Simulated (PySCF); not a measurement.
```xyz
12
charge 0, multiplicity 1
C     1.9178    0.4330    0.3842
C     0.6477    0.7126    0.1295
C    -0.2992   -0.1757   -0.6062
C    -1.5082   -0.5625    0.2383
H     2.3688   -0.4958    0.0476
H     2.5534    1.1184    0.9327
H     0.2335    1.6541    0.4887
H    -0.6468    0.3405   -1.5093
H     0.2292   -1.0732   -0.9417
H    -1.1999   -1.1166    1.1277
H    -2.2020   -1.1868   -0.3289
H    -2.0536    0.3240    0.5726
```

Describe the molecule in this file.

Formula C₄H₈. SMILES: `C=CCC`. It has no ring. Among its groups: alkene. This geometry has C1 symmetry. Coordination: 2 C trigonal planar; 2 C tetrahedral.

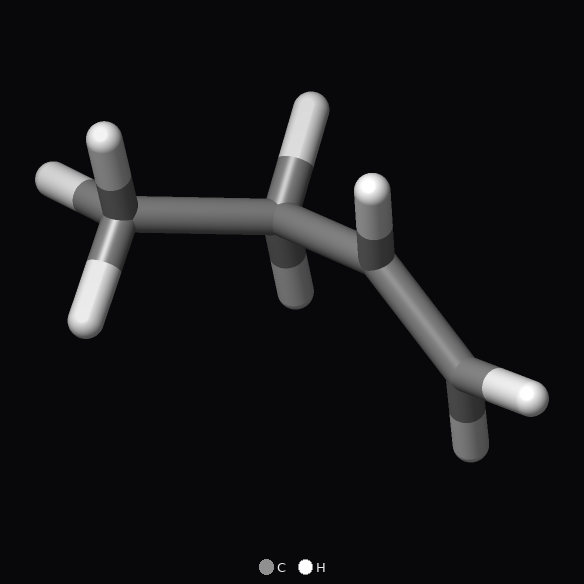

(Drawn from a calculation with PySCF.)

Cost: the TDDFT wB97X-D/aug-cc-pVTZ run behind this (12 atoms in its input) took 61 s on one thread of Intel Xeon 6975P-C, with a peak memory of 1.5 GiB. The host was shared, so the time is rough.
